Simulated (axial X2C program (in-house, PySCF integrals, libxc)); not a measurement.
# Run report: LvO, relativistic diatomic calculation

- system: LvO, single determinant with Ω = 0.
- method: PBE0, two-component X2C with atomic mean-field Coulomb and Gaunt terms, Lv dyall-v2z, O dyall-v2z (cores contracted) (axial X2C program (in-house, PySCF integrals, libxc))

## Input
```
{"zs": [116, 8], "q": 0, "bas": ["dyall-v2z", "dyall-v2z"], "levels": ["PBE0", "HF", "BP86", "TPSS"], "cc": false, "r0": 2.32, "npts": 10, "nst": 2, "ntry": 6, "opt": {"auxb": 4.0}}
```

The line is the task of a batch: nuclear charges, charge, bases, the levels to run, a first guess of the distance and further settings. This report covers PBE0 with spin-orbit coupling. The log is that of the reference distance 2.142 Å, started from orbitals converged before.

Launched within a batch (the task file carries these settings):
```bash
python <driver script> task.json out
```

## The program's output
```
two-component X2C + atomic mean field  PBE0
basis functions 171  fitting functions 542  grid points 5078
iter        total energy     max residual
   1     -52200.446554293     5.43e-05
   2     -52200.446553526     3.02e-04
   3     -52200.446554336     6.53e-06
   4     -52200.446554337     5.03e-06
converged
one-electron -70210.14502569  Coulomb 18637.45225660  exact exchange -190.02667166  xc functional -595.96218958  nuclear repulsion 229.26071510  atomic mean-field constant -71.02563910
```

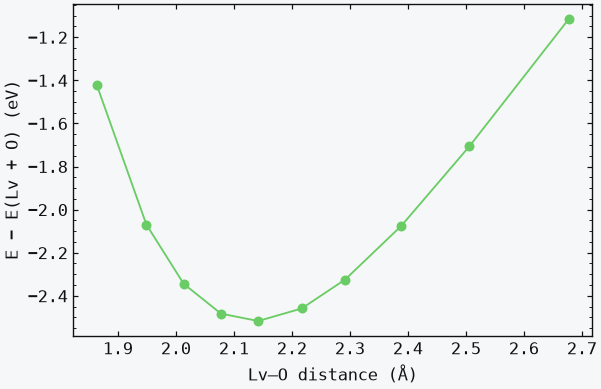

**Figure 1.** Energy at 10 bond lengths, for one set of occupations held fixed; the line joins the points. A polynomial of degree 6 through 9 points gives rₑ = 2.135 Å, ωₑ = 592.8 cm⁻¹, ωₑxₑ = 2.3 cm⁻¹ and Bₑ = 0.2439 cm⁻¹. The minimum lies 2.52 eV below Lv + O, each computed as one determinant at the same level.

## Outcome

- outcome: converged
- bond length rₑ: 2.135 Å
- ωₑ: 592.8 cm⁻¹
- energy at the minimum: −52200.44657 hartree
- depth below the fragments: 2.52 eV
- hardware: 1 thread of Arm Neoverse N1, 16 GiB of memory available, shared host
- wall time: 5.4 s
- peak memory: 0.31 GiB

## What is odd here

One thing in this input was made odd on purpose: sparse fitting set (auxb = 4.0). The program ran to the end. Its numbers are those of the input as typed; this run alone doesn't show how far the oddity moves them.
